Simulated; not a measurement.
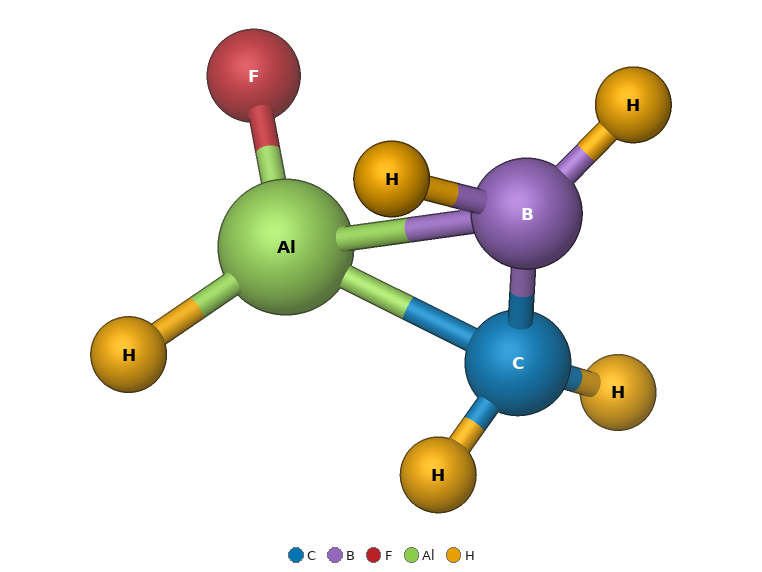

The geometry was computed by an optimisation with PBE0-D4/def2-TZVP. No frequency run is at hand to confirm it as a minimum. Level of theory: RKS PBE0-D4/def2-TZVPP.

Predict the main results.

The species is CH₅AlBF.
- HOMO energy (Kohn–Sham orbital): −8.29 eV
- LUMO energy (Kohn–Sham orbital): −1.69 eV
- HOMO–LUMO gap: 6.60 eV
- dispersion correction: −11.9 kJ/mol

The PBE0-D4/def2-TZVPP run behind this (9 atoms in its input) took 2.7 s of wall time on 2 threads of Arm Neoverse V2. The host was shared, so the time is rough. The program was a development build.
